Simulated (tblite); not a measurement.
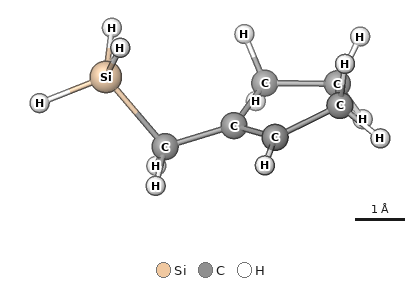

Fig. 1: The structure as given in the input (ball-and-stick view, seen at a tilt). Bond lengths as drawn: C–C 1.33 to 1.54 Å, C–H 1.08 to 1.09 Å, C–Si 1.91 Å and H–Si 1.46 Å.

# Run report: C6H12Si, molecular dynamics (part 1 of 2)

The run: molecular dynamics of C6H12Si. Method and program: GFN2-xTB Langevin dynamics, gas phase (tblite 0.8.0).

It belongs to a series of runs on one base structure; here: H on C replaced by CH2SiH3.

Input:
```
{"job": {"kind": "md", "xc": "GFN2-xTB", "basis": "xTB", "temperature": 200, "steps": 2000, "every": 50}, "charge": 0, "multiplicity": 1}
Si     2.691219     0.502825     0.525284
C      1.518391    -0.313613    -0.742044
C      0.089707    -0.126243    -0.384724
C     -0.787473     0.702075    -0.935501
C     -2.126054     0.654441    -0.260812
C     -2.028825    -0.596296     0.628517
C     -0.524199    -0.872175     0.770787
H      2.582871    -0.179476     1.816995
H      4.064718     0.381407     0.032086
H      2.331993     1.912252     0.679910
H      1.704842     0.111775    -1.729241
H      1.745595    -1.380492    -0.797391
H     -0.596498     1.368079    -1.759874
H     -2.275941     1.559403     0.336391
H     -2.949975     0.592688    -0.973936
H     -2.514440    -0.455285     1.592701
H     -2.510047    -1.437918     0.128248
H     -0.293620    -1.938393     0.741239
H     -0.132068    -0.475801     1.712174
```

The first line tells a small driver script what to run in tblite; the rest is the geometry in Å.

Launch command:
```bash
OMP_NUM_THREADS=1 python <driver script> task.json out
```

Output:
```
t/fs     T/K      E/eV
    0.0   162.5   -562.73790
   25.0   160.9   -562.51377
   50.0   182.2   -562.35539
   75.0   157.2   -562.23637
  100.0   178.8   -562.28464
  125.0   266.0   -562.25772
  150.0   273.1   -562.29836
  175.0   175.7   -562.12821
  200.0   165.2   -562.21321
  225.0   220.8   -562.24724
  250.0   216.9   -562.22913
  275.0   272.7   -562.32346
  300.0   176.9   -562.00570
  325.0   286.6   -562.15680
  350.0   236.5   -562.16338
  375.0   272.5   -562.15059
  400.0   291.4   -562.10125
  425.0   295.8   -562.04193
  450.0   368.7   -562.29594
  475.0   247.6   -562.02604
  500.0   243.2   -562.11043
  525.0   256.5   -562.28321
  550.0   193.8   -562.13045
  575.0   232.7   -562.21922
  600.0   284.4   -562.25154
  625.0   210.8   -562.05921
  650.0   240.7   -562.16760
  675.0   319.9   -562.30762
  700.0   224.1   -562.14053
  725.0   208.9   -562.26196
  750.0   257.7   -562.35241
  775.0   170.1   -562.11285
  800.0   164.5   -562.15541
  825.0   157.9   -562.20531
  850.0   256.1   -562.29903
  875.0   221.0   -562.25674
  900.0   289.4   -562.25186
  925.0   213.4   -562.03707
  950.0   278.2   -562.16098
  975.0   229.1   -562.13940
 1000.0   211.0   -562.26484
```

Trajectory as extended XYZ (Å, eV, eV/Å), 25 of the 41 frames kept, from step=0 to step=40:
```
19
Properties=species:S:1:pos:R:3:forces:R:3 step=0 time_fs=0.0 energy=-562.73790 temperature=162.5
Si    2.6912    0.5028    0.5253    0.0004   0.0011   0.0034
C     1.5184   -0.3136   -0.7420    0.0009   0.0006  -0.0006
C     0.0897   -0.1262   -0.3847    0.0029  -0.0002   0.0067
C    -0.7875    0.7021   -0.9355    0.0047  -0.0045  -0.0058
C    -2.1261    0.6544   -0.2608    0.0036   0.0047  -0.0017
C    -2.0288   -0.5963    0.6285    0.0005   0.0042   0.0014
C    -0.5242   -0.8722    0.7708   -0.0010  -0.0039   0.0015
H     2.5829   -0.1795    1.8170   -0.0004   0.0007  -0.0001
H     4.0647    0.3814    0.0321    0.0015  -0.0019  -0.0019
H     2.3320    1.9123    0.6799   -0.0033   0.0034  -0.0012
H     1.7048    0.1118   -1.7292   -0.0004  -0.0003  -0.0023
H     1.7456   -1.3805   -0.7974   -0.0031   0.0001  -0.0044
H    -0.5965    1.3681   -1.7599    0.0041   0.0014  -0.0015
H    -2.2759    1.5594    0.3364   -0.0059   0.0011   0.0071
H    -2.9500    0.5927   -0.9739    0.0004  -0.0028  -0.0019
H    -2.5144   -0.4553    1.5927   -0.0088  -0.0034   0.0008
H    -2.5100   -1.4379    0.1282    0.0019   0.0037   0.0034
H    -0.2936   -1.9384    0.7412    0.0022  -0.0051   0.0000
H    -0.1321   -0.4758    1.7122   -0.0002   0.0010  -0.0027
19
Properties=species:S:1:pos:R:3:forces:R:3 step=2 time_fs=50.0 energy=-562.35539 temperature=182.2
Si    2.7780    0.5120    0.5576   -0.3895  -0.2528  -0.0520
C     1.5240   -0.2717   -0.6817   -0.3767   1.2386  -0.2443
C     0.0612   -0.1285   -0.3526    1.0502   0.7902  -0.7682
C    -0.7820    0.7072   -0.9419   -0.9410   0.1440   1.0060
C    -2.1806    0.6170   -0.3211    0.0247   1.5993  -1.0873
C    -2.0916   -0.5655    0.6050    0.4199  -1.6998  -0.2732
C    -0.5811   -0.9211    0.7215   -0.1757   0.5561  -0.0134
H     2.7468   -0.5221    1.6291    0.3057   0.4363  -0.0653
H     4.0898    0.5701   -0.1886   -0.6109   0.0826   0.5363
H     2.2406    1.8197    1.0667    0.4047  -0.5535  -0.2686
H     1.7101    0.2037   -1.6601   -0.1811  -0.1750   0.2352
H     1.7612   -1.3033   -0.7858    0.2082  -0.8884  -0.0708
H    -0.5947    1.4923   -1.6434    0.2279  -0.1041  -0.3327
H    -2.4426    1.5952    0.1762    0.3479  -0.8563  -0.1331
H    -2.9179    0.5512   -1.1606    0.3008  -0.3614   0.7232
H    -2.4115   -0.4420    1.6154   -0.7980   0.4550   0.4375
H    -2.6341   -1.4458    0.1677    0.3575   0.7112   0.3685
H    -0.3816   -1.9521    0.5382    0.0372  -0.9318   0.2070
H    -0.1468   -0.6232    1.6905   -0.2117  -0.1902  -0.2047
19
Properties=species:S:1:pos:R:3:forces:R:3 step=3 time_fs=75.0 energy=-562.23637 temperature=157.2
Si    2.7652    0.4616    0.6117   -0.4854  -0.1619   0.6987
C     1.5431   -0.2403   -0.7090   -0.3627  -0.8103   1.4941
C     0.0800   -0.0836   -0.3677   -0.1627   0.9297  -0.8216
C    -0.7768    0.7747   -0.9532   -0.6567  -1.8134   1.7021
C    -2.1884    0.5706   -0.3859    0.3046   1.7555  -1.0777
C    -2.0656   -0.5266    0.6115   -0.8958  -2.4890  -0.3799
C    -0.6200   -0.9264    0.7001    2.3861  -0.4162  -0.6561
H     2.9220   -0.4156    1.8419   -0.1814   0.4369  -0.7193
H     4.0594    0.6543    0.0022    0.4084  -0.1279  -0.2171
H     2.3308    1.8126    0.9996   -0.0934  -0.1624   0.0617
H     1.8299    0.2198   -1.6323   -0.2652   0.1248  -0.5910
H     1.7162   -1.3320   -0.7574    0.1270   0.3996  -0.2345
H    -0.6626    1.4257   -1.7671    0.4625   0.5985  -0.5960
H    -2.5662    1.4633    0.0916    0.1351   0.6910   0.2555
H    -2.9050    0.4414   -1.2231    0.3293  -0.5403   0.3782
H    -2.3527   -0.3784    1.6345   -0.8550   0.6395   0.1732
H    -2.6795   -1.3703    0.1827    0.5137   0.3647   0.7589
H    -0.4069   -2.0067    0.4717   -0.3072   0.7615   0.3074
H    -0.1452   -0.7032    1.6860   -0.4012  -0.1803  -0.5364
19
Properties=species:S:1:pos:R:3:forces:R:3 step=5 time_fs=125.0 energy=-562.25772 temperature=266.0
Si    2.7041    0.4062    0.6639    0.2989   0.5355   0.6856
C     1.5810   -0.2305   -0.7120   -0.4063   0.2929  -0.3789
C     0.1164   -0.1421   -0.3835   -0.3351   1.2289  -0.9316
C    -0.7358    0.6900   -0.9805    0.5477   1.1076  -0.5837
C    -2.1558    0.6533   -0.4924    0.4374  -0.7480   0.3478
C    -2.1047   -0.4316    0.6539    2.1185   2.1036   0.8299
C    -0.5981   -0.8739    0.7034   -0.0176  -0.0497  -0.4930
H     2.5357   -0.4541    1.8776    0.0309   0.3822  -0.3550
H     4.1099    0.2367    0.2076   -0.3485   0.1407   0.1268
H     2.3611    1.8631    0.9391    0.2468  -0.8854  -0.0972
H     1.8200    0.3297   -1.6460   -0.4386  -0.2268   0.5675
H     1.8632   -1.2497   -0.9208   -0.0236  -0.5515  -0.0287
H    -0.4553    1.4301   -1.7707   -0.2868  -0.8472   0.6771
H    -2.5531    1.6304   -0.2413    0.2334   0.1960   0.6412
H    -2.7604    0.3797   -1.3512   -0.3902  -0.6285  -0.0159
H    -2.3810   -0.1130    1.6956    0.0338   0.2889  -1.1386
H    -2.6644   -1.2668    0.4429   -1.4405  -1.6764  -0.6984
H    -0.4903   -1.9228    0.5022   -0.1286  -0.8029   0.0943
H    -0.0668   -0.6679    1.6141   -0.1314   0.1400   0.7507
19
Properties=species:S:1:pos:R:3:forces:R:3 step=7 time_fs=175.0 energy=-562.12821 temperature=175.7
Si    2.6348    0.4035    0.7489    0.2659  -1.2978  -0.8326
C     1.5833   -0.3631   -0.6865   -0.6054   1.3243   0.7362
C     0.1214   -0.1020   -0.4574    0.1626  -0.7409  -0.0875
C    -0.7521    0.6014   -1.1669   -0.1565  -0.3936   0.1340
C    -2.1102    0.6272   -0.5116   -0.6118   0.9632  -1.6190
C    -1.9942   -0.2785    0.6407   -1.3605  -2.7333   2.5040
C    -0.5657   -0.7787    0.7239    1.2507  -0.0242  -0.0114
H     2.5662   -0.5803    1.8296    0.0180   0.1286   0.1939
H     3.9968    0.3685    0.1931   -0.0089   0.1736   0.1769
H     2.1934    1.7032    1.1176   -0.2396   0.7196   0.2144
H     1.9318    0.0206   -1.6289   -0.1057   0.4064  -0.4437
H     1.7635   -1.4035   -0.7224    0.1107  -1.1953   0.1440
H    -0.5655    1.1438   -2.0711    0.1117   0.1403  -0.1088
H    -2.2705    1.7067   -0.2206   -0.3666  -1.0356  -0.2366
H    -2.9663    0.2168   -1.0957    0.6284   0.9626  -0.3645
H    -2.3658    0.2674    1.5251    0.5000  -0.4434   0.1093
H    -2.6282   -1.2808    0.6465    0.5664   2.0723  -0.5357
H    -0.4340   -1.8938    0.6899   -0.3077   0.8961  -0.1668
H    -0.0839   -0.4667    1.6488    0.1484   0.0770   0.1941
19
Properties=species:S:1:pos:R:3:forces:R:3 step=8 time_fs=200.0 energy=-562.21321 temperature=165.2
Si    2.5783    0.3646    0.7357   -0.1685   0.8867   0.4967
C     1.5534   -0.3692   -0.6843    1.0069  -0.5645   0.5026
C     0.1359   -0.1846   -0.4401   -1.2451   0.3973  -0.3680
C    -0.6932    0.5155   -1.2083   -0.1351   0.3613  -0.5590
C    -2.0923    0.6473   -0.6175    0.6020  -1.0620   0.1701
C    -2.0054   -0.1925    0.7177    1.6221  -1.6416  -2.0451
C    -0.5115   -0.6903    0.8116    0.2466   1.0254   0.6037
H     2.5443   -0.3678    2.0057   -0.0048  -0.1795  -0.1499
H     3.9569    0.6240    0.3788    0.3118  -0.1647  -0.2074
H     2.0141    1.7130    1.0319    0.0551  -0.3386  -0.0874
H     1.8329    0.0867   -1.5998    0.2324   0.7300  -0.9180
H     1.8211   -1.4070   -0.8361   -0.0513  -0.5559   0.2541
H    -0.3917    0.9720   -2.1931   -0.5538  -0.4576   1.2510
H    -2.3176    1.7267   -0.4566   -0.2101  -0.9481  -0.1214
H    -2.8165    0.0955   -1.2421    0.0585   0.9062  -0.0742
H    -2.3506    0.3774    1.4965   -0.3740   1.2762   2.0209
H    -2.5842   -1.1321    0.7164   -0.2113   0.5849  -0.4338
H    -0.3978   -1.7784    0.8681   -0.2809   0.1836   0.1327
H     0.0892   -0.2435    1.6610   -0.9005  -0.4391  -0.4677
19
Properties=species:S:1:pos:R:3:forces:R:3 step=10 time_fs=250.0 energy=-562.22913 temperature=216.9
Si    2.6160    0.4238    0.6748    0.0449   0.1752  -0.1073
C     1.5163   -0.5031   -0.6060    2.0297   0.0885  -1.5485
C     0.1155   -0.1761   -0.4245   -0.5874  -0.8790   0.7043
C    -0.7304    0.4516   -1.2236    0.4319   0.3215   0.4014
C    -2.0571    0.6195   -0.6124   -0.2982   0.7495   1.0744
C    -1.9601   -0.1363    0.7074   -1.0012   1.3847   1.8318
C    -0.5684   -0.6737    0.8597    0.5455   0.4279  -0.6923
H     3.0570   -0.4545    1.7421   -0.1128  -0.1661   0.2846
H     3.8564    0.8844    0.0434   -0.0195  -0.0024  -0.1251
H     1.9253    1.6314    1.1694    0.0428  -0.2717  -0.0327
H     1.9195   -0.0755   -1.6208   -0.8804  -0.9940   1.3716
H     1.6833   -1.6217   -0.5992   -0.0708   1.1697  -0.0170
H    -0.5510    0.9002   -2.1698    0.3982   0.0927  -0.4526
H    -2.3091    1.6667   -0.3371    0.0954  -0.3483  -0.8104
H    -2.7961    0.1855   -1.2434   -0.8784  -0.0270  -0.5156
H    -2.2111    0.5568    1.5915    0.2650  -0.8064  -1.1490
H    -2.6828   -0.9127    0.7463   -0.6970  -0.7693   0.0435
H    -0.5889   -1.7436    0.9942    0.2529  -0.5344  -0.4384
H    -0.0983   -0.3038    1.7584    0.4392   0.3890   0.1774
19
Properties=species:S:1:pos:R:3:forces:R:3 step=12 time_fs=300.0 energy=-562.00570 temperature=176.9
Si    2.6822    0.5214    0.4702    0.4588  -0.2553   0.1465
C     1.5199   -0.6250   -0.5923   -0.4770   1.5444   2.1977
C     0.0749   -0.3158   -0.3411    0.1388  -0.5173   0.9334
C    -0.6450    0.5226   -1.0598   -0.8207  -0.1429  -0.2099
C    -2.0554    0.7269   -0.5314    0.5976  -0.1652   1.2509
C    -2.0651   -0.1260    0.8443   -0.7037  -1.5861  -2.5060
C    -0.6844   -0.8311    0.8808    0.4027  -0.9267  -0.9684
H     3.3235   -0.3712    1.4689   -0.2421   0.2566  -0.0453
H     3.8682    1.1343   -0.2268   -0.6326  -0.2796   0.0518
H     1.8771    1.6082    1.0304    0.0629  -0.0753   0.0331
H     1.7153   -0.3124   -1.5466    0.4802   0.4767  -2.6632
H     1.8450   -1.6162   -0.4746   -0.0790  -1.3519   0.2547
H    -0.2375    0.9634   -1.9571   -0.4429   0.2297  -0.0241
H    -2.1899    1.7631   -0.2713    0.1102   0.7074   0.2366
H    -2.8833    0.5631   -1.2395    0.4750  -0.7103   0.2502
H    -2.1386    0.4374    1.7424   -0.4880   0.7095   0.2808
H    -2.9611   -0.8767    0.7567    1.6469   1.1907   0.4217
H    -0.7378   -1.9601    0.7533   -0.0901   1.1566   0.4923
H    -0.0870   -0.5811    1.7716   -0.3972  -0.2612  -0.1326
19
Properties=species:S:1:pos:R:3:forces:R:3 step=13 time_fs=325.0 energy=-562.15680 temperature=286.6
Si    2.6918    0.5159    0.4320    0.3499   0.2105  -0.1183
C     1.4959   -0.5643   -0.6038    0.5520  -0.5084   2.3373
C     0.1062   -0.2385   -0.2438   -1.0174  -0.2292  -1.2512
C    -0.6731    0.5258   -1.0203    0.5010  -0.4297   1.1207
C    -2.0547    0.6959   -0.4835    0.1537  -0.1719  -0.4663
C    -2.0566   -0.1566    0.7917   -0.2413  -2.3392  -1.8749
C    -0.6697   -0.8708    0.8722    0.3485   0.4658  -0.0141
H     3.1112   -0.0823    1.7155    0.0817  -0.2180  -0.3311
H     3.7663    0.7558   -0.5586    0.0120   0.0632   0.4546
H     2.0801    1.7422    0.9252   -0.1266   0.2433  -0.2266
H     1.6286   -0.4157   -1.6253    0.3470   0.2601  -1.6248
H     1.8207   -1.5909   -0.3492   -0.6113   0.1672  -0.2162
H    -0.2840    1.0653   -1.8423   -0.0214   0.3746  -0.6822
H    -2.2856    1.7425   -0.3881   -0.0567   0.5682   0.5803
H    -2.8040    0.3357   -1.1950    0.0653  -0.2144  -0.0736
H    -2.1589    0.3309    1.6840   -0.6944   1.6047   1.9328
H    -2.9148   -0.8901    0.6541    1.0865   0.5615   0.5673
H    -0.7701   -1.9430    0.6669    0.1904   0.1189   0.4272
H    -0.0813   -0.6570    1.8096   -0.9189  -0.5272  -0.5409
19
Properties=species:S:1:pos:R:3:forces:R:3 step=15 time_fs=375.0 energy=-562.15059 temperature=272.5
Si    2.8287    0.5204    0.4363   -0.3419  -0.3449  -0.1498
C     1.4897   -0.4822   -0.5813    0.8082   0.9611  -0.8665
C     0.0517   -0.1500   -0.3398    0.5905  -1.2964   1.3655
C    -0.7964    0.6018   -1.0047   -0.0388  -0.2491  -0.6980
C    -2.1897    0.5648   -0.4664   -1.1527  -0.0951  -0.5668
C    -2.1024   -0.2979    0.8183    0.8970   1.1059   1.5404
C    -0.6239   -0.7947    0.8822   -0.1100  -0.2952  -1.1837
H     2.7916    0.1662    1.9185    0.1191   0.2402  -0.9262
H     4.1385    0.1198   -0.2559   -0.7719   0.3689   0.6402
H     2.4077    1.9295    0.1820    0.3900  -0.3931   0.2339
H     1.8058   -0.2163   -1.6500   -0.7053  -0.4946   1.0969
H     1.6963   -1.5430   -0.4297   -0.2680   0.0614  -0.0961
H    -0.5305    1.0074   -1.9661   -0.2550   0.4499   0.0318
H    -2.6071    1.6180   -0.3726    0.3180  -1.2956   0.1992
H    -2.8682   -0.0201   -1.1794    0.7118   1.0008   0.5411
H    -2.3589    0.2898    1.7903    0.3163  -0.8517  -1.6455
H    -2.7178   -1.1815    0.7741   -0.4974   0.0680  -0.0219
H    -0.5630   -1.9034    0.8183   -0.1707   0.4885  -0.2613
H    -0.0760   -0.5741    1.7704    0.1608   0.5710   0.7668
19
Properties=species:S:1:pos:R:3:forces:R:3 step=17 time_fs=425.0 energy=-562.04193 temperature=295.8
Si    2.7929    0.5604    0.4675   -1.2390  -0.4580  -0.2148
C     1.4981   -0.4430   -0.6380    0.6558   0.4070   0.7129
C     0.0794   -0.2086   -0.3380   -1.0099  -0.0491   0.7769
C    -0.8190    0.4937   -1.0328    0.9274  -0.3044  -1.5359
C    -2.1981    0.5116   -0.4948    1.1132  -0.9201   1.1108
C    -2.0366   -0.1917    0.8419    0.0843  -3.7667  -0.5262
C    -0.6133   -0.7969    0.8778    0.7981  -1.2888   0.8924
H     2.4926    0.4127    1.9146    0.0119   0.2343  -0.4339
H     4.0297   -0.1029    0.1990    0.7566  -0.3099  -0.0705
H     2.8646    1.9044   -0.1153   -0.0986   0.0111   0.2918
H     1.6704   -0.0891   -1.6325    0.2105   0.1350  -0.7902
H     1.7546   -1.5047   -0.6250   -0.1358   0.0588   0.2090
H    -0.6726    0.8408   -2.0711    0.1800   0.1142   0.8117
H    -2.5080    1.4912   -0.2825   -0.8118   1.3494  -0.3062
H    -2.8439   -0.0643   -1.0997   -0.9195  -0.1265  -0.9208
H    -2.2044    0.4228    1.6404   -0.3107   1.6705   1.9815
H    -2.7167   -1.1026    0.9879    0.3354   1.3274  -0.3792
H    -0.6369   -1.9351    0.8282   -0.1805   1.0092  -0.6468
H    -0.0837   -0.7432    1.8778   -0.3674   0.9065  -0.9626
19
Properties=species:S:1:pos:R:3:forces:R:3 step=18 time_fs=450.0 energy=-562.29594 temperature=368.7
Si    2.7202    0.5858    0.4233    0.3853   0.7787   0.4781
C     1.5422   -0.4557   -0.5788   -1.7655  -1.8198  -0.1882
C     0.0643   -0.2134   -0.3858    0.5380  -0.0803   1.5167
C    -0.8039    0.5044   -1.0828    0.6594   0.6634  -0.1628
C    -2.1472    0.4431   -0.4765   -0.4774   0.2554   1.5916
C    -1.9603   -0.1780    0.9262    0.0082  -0.3051   0.3053
C    -0.5970   -0.8463    0.8711    0.6612   0.5283  -0.7934
H     2.2445    0.8392    1.8353    0.2976  -0.2777  -0.6735
H     4.0240   -0.1277    0.3341   -0.3055   0.2878   0.1903
H     2.7711    1.9067   -0.2486    0.1074  -0.2192   0.1879
H     1.6331   -0.3753   -1.6523    0.7704   0.0703  -0.2796
H     1.6836   -1.5531   -0.3070    0.0631   1.1035  -0.3616
H    -0.6496    1.1884   -1.9361    0.1556  -0.8653   0.4868
H    -2.5976    1.4100   -0.2979   -0.2874   0.3287  -0.6005
H    -2.7704   -0.2075   -1.0400   -0.8263  -0.2735  -0.6871
H    -1.9775    0.5501    1.7401    0.1344   0.3658  -0.3122
H    -2.7360   -0.8841    1.2128   -0.2051  -0.1789  -0.3379
H    -0.6522   -1.9160    0.7114   -0.0980  -0.3244   0.0314
H    -0.0431   -0.6671    1.8009    0.1846  -0.0378  -0.3913
19
Properties=species:S:1:pos:R:3:forces:R:3 step=20 time_fs=500.0 energy=-562.11043 temperature=243.2
Si    2.5548    0.7045    0.3119   -0.4693   2.6533   0.4686
C     1.5661   -0.5526   -0.5654   -1.5621  -1.7918  -0.4958
C     0.1115   -0.3465   -0.3330    0.1803   1.0543   0.0572
C    -0.7038    0.4423   -1.0107   -0.6749  -0.7734   1.0167
C    -2.0857    0.3553   -0.4521   -1.7647   0.4427   0.9199
C    -1.8648   -0.0562    1.0330    1.8193   0.4580   0.1268
C    -0.5467   -0.8983    0.8852    0.1903   0.6469   0.7519
H     2.0592    1.1527    1.6515    0.1817  -0.4072  -0.4123
H     3.9136    0.3299    0.3475    1.1434  -0.3131   0.1150
H     2.3184    1.9089   -0.5729    0.3014  -0.3745   0.4424
H     1.7391   -0.5465   -1.6416    0.2381  -0.0541   0.0611
H     1.7091   -1.5592   -0.1771    0.6025  -0.2397  -0.1695
H    -0.4215    0.9435   -1.8675    0.1175   0.9044  -1.4933
H    -2.7523    1.2628   -0.4744    0.9022  -0.5254  -0.2924
H    -2.6727   -0.4456   -0.9534    0.3430   0.2963   0.0938
H    -1.6513    0.8384    1.6975   -0.1364  -0.7254  -0.9376
H    -2.6441   -0.6010    1.5453   -0.3122  -0.2211  -0.3494
H    -0.7983   -1.9191    0.6199    0.0324  -0.4343   0.6664
H     0.1954   -0.7781    1.7331   -1.1325  -0.5958  -0.5695
```

Run time: the tblite run behind this (19 atoms in its input) took 47 s on one thread (processor not recorded).
